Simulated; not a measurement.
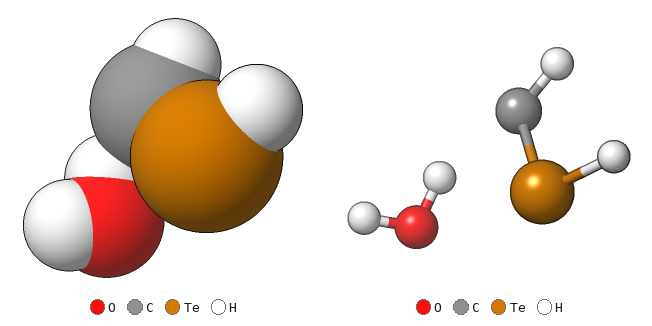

Both panels show the same species.

Computed geometry: PBE0-D4/def2-TZVP optimisation. No frequency run is at hand to confirm it as a minimum.

Identify the structure.

Formula CH4OTe. Judged by distances it falls into 2 fragments: H2O, CH2Te. The point group is C1. Coordination: 1 O bent; 1 C bent; 1 Te bent.

Timing: the PBE0-D4/def2-TZVP run behind this (7 atoms in its input) took 50 s on 2 threads of Intel Xeon 6975P-C. The host was shared with other jobs. The program was a development build.
